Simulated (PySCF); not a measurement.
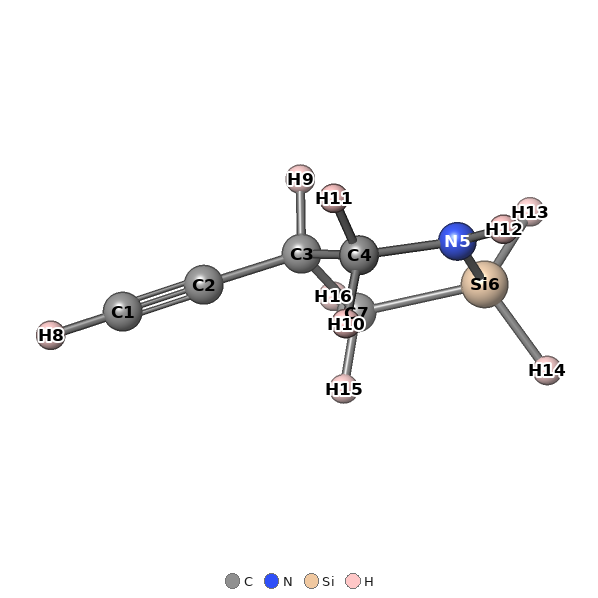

Atoms fade into the background with distance from the viewer. The geometry was computed by an optimisation with PBE0-D3(BJ)/def2-SVP. No frequency run is at hand to confirm it as a minimum.

What is the conformation of the ring C3–C4–N5–Si6–C7?

Answer. It is between envelope and twist. The Cremer–Pople amplitude Q is 0.39 Å.

Give the torsion angles round the ring, beginning with the bond from its second to its third atom.

Answer. −29°, 7°, 18°, −36°, 43°.

The PBE0-D3(BJ)/def2-SVP geometry optimisation behind this (16 atoms in its input) needed 2.4 min (wall time) on one thread of Arm Neoverse N1, with a peak memory of 0.59 GiB. The host was shared with other jobs.
